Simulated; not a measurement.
The radium ion Ra²⁺; electrons: [Rn]. Theory: scalar-relativistic Kohn-Sham, B86b exchange with PBE correlation, spin-polarised, spherical densities, finite nucleus (computed with the in-house radial solver).

```
Z 88
configuration [Rn] 7s0 5f0
relativity scalar-relativistic
functional b86_mgc,pbe
spin polarised
nucleus finite rms 5.7211 fm
c 137.035999084
```

The run was one of a batch (task.json lists them), launched with:
```bash
python run_ks.py task.json out
```

Wanted: the screened charge −r V(r) of the Kohn-Sham potential.

Close to the nucleus it reaches 87.7, near the nuclear charge 88; inside the finite nucleus, left of the plot, it would fall to zero. It falls through 45, midway between the nuclear and the ionic charge, at r = 0.14 bohr, and stands at 2.02 at the end of the plot (r = 12 bohr); the net charge is +2. The exact potential would level off one unit above the net charge.

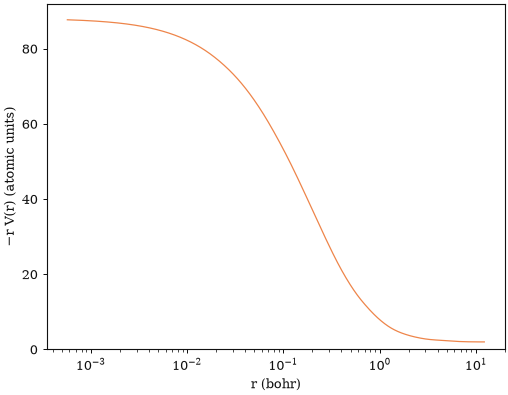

Timing: the run behind this needed 0.5 s on one thread (processor not recorded).
